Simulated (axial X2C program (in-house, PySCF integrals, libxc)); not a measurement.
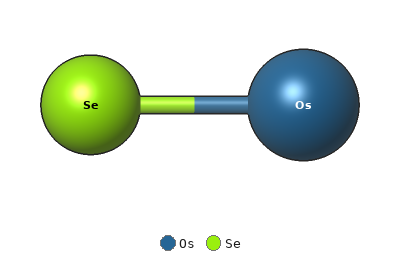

Figure 1. The molecule at the reference distance of 2.239 Å.

# OsSe⁻: relativistic diatomic calculation

System: OsSe⁻, single determinant with Ω = 7/2.
Method: HF, two-component X2C with atomic mean-field Coulomb and Gaunt terms, Os dyall-acv3z, Se dyall-acv3z (cores contracted) (axial X2C program (in-house, PySCF integrals, libxc)).

The input:
```
{"zs": [76, 34], "q": -1, "bas": ["dyall-acv3z", "dyall-acv3z"], "levels": ["PBE0", "HF", "PW91"], "cc": true, "r0": 2.23, "thr": -2.0, "nmax": 90, "npts": 10, "nst": 2, "ntry": 6}
```

The line is the task of a batch: nuclear charges, charge, bases, the levels to run, a first guess of the distance and further settings. This report covers HF with spin-orbit coupling. The log is that of the reference distance 2.239 Å.

Hardware: 1 thread of Arm Neoverse V1, 24 GiB of memory available, shared host.

The run was one of a batch that the task file lists, launched with:
```bash
python <driver script> task.json out
```

The program's output:
```
two-component X2C + atomic mean field  HF
basis functions 305  fitting functions 1579  grid points 5799
iter        total energy     max residual
   1     -19677.469030195     1.09e+00
   2     -19677.529550329     1.81e-02
   3     -19677.535057938     1.58e-02
   4     -19677.537086290     2.78e-03
   5     -19677.538357528     1.90e-03
   6     -19677.539234222     1.53e-03
   7     -19677.539808653     1.25e-03
   8     -19677.540635038     8.57e-04
   9     -19677.541140706     8.64e-04
  10     -19677.541618430     8.16e-04
  11     -19677.542140729     7.93e-04
  12     -19677.542542125     7.43e-04
  13     -19677.542988217     6.19e-04
  14     -19677.543174876     5.09e-04
  15     -19677.543407077     3.50e-04
  16     -19677.543550934     2.25e-04
  17     -19677.543643522     1.26e-04
  18     -19677.543659268     1.16e-04
  19     -19677.543667748     8.01e-05
  20     -19677.543670012     5.21e-05
  21     -19677.543671227     3.32e-05
  22     -19677.543671697     1.44e-05
  23     -19677.543671835     8.17e-06
  24     -19677.543671839     4.83e-06
  25     -19677.543671861     3.32e-06
  26     -19677.543671863     1.89e-06
  27     -19677.543671866     1.01e-06
  28     -19677.543671867     6.23e-07
converged
one-electron -28270.19105804  Coulomb 8424.73643870  exact exchange -426.51116359  xc functional 0.00000000  nuclear repulsion 610.71635240  atomic mean-field constant -16.29424134
correlated 15  virtual 361  natural virtual 90  E(MP2) -0.390914884  MP2 remainder -0.041603895
iter   CCSD correlation   residual
   1     -0.343223526   2.05e-01
   2     -0.356804048   1.09e-01
   3     -0.364935500   6.60e-02
   4     -0.367335105   3.67e-02
   5     -0.368957548   2.19e-02
   6     -0.369443192   1.12e-02
   7     -0.369635837   6.45e-03
   8     -0.369775687   3.82e-03
   9     -0.369723833   2.00e-03
  10     -0.369767277   8.16e-04
  11     -0.369747612   3.93e-04
  12     -0.369754641   2.07e-04
  13     -0.369752760   1.14e-04
  14     -0.369751893   6.43e-05
  15     -0.369751851   3.38e-05
  16     -0.369751427   1.98e-05
  17     -0.369751265   1.28e-05
  18     -0.369751123   8.79e-06
  19     -0.369750890   5.50e-06
  20     -0.369750889   3.20e-06
(T) -0.020870269960735616  T1 0.1033  D1 0.3253  max T2 0.044
```

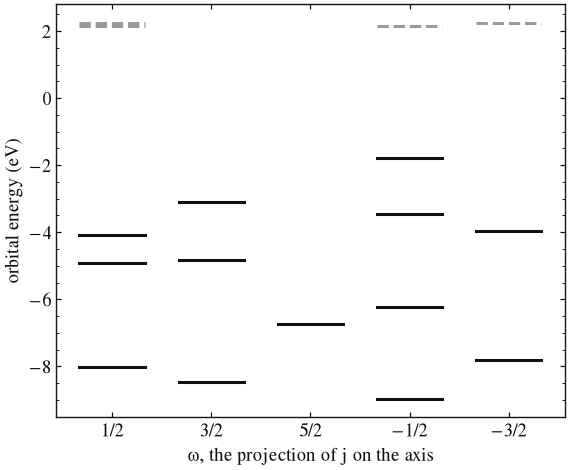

Figure 2. Orbital energies near the frontier at 2.24 Å, filled (solid) and empty (dashed). The highest filled spinor (−1/2; 55 % Os s, 21 % Os p) lies at −1.79 eV, the lowest empty one (1/2; 96 % Os p, 3 % Os s) at 2.14 eV.

Outcome:

```
 quantity                                        value
  outcome  not converged in a step after the SCF shown
wall time                                         17 s
```

Diagnosis:

The SCF whose log is shown converged, but a later step did not. The run therefore gave no full result. Hartree–Fock lacks correlation, so it usually binds too weakly.
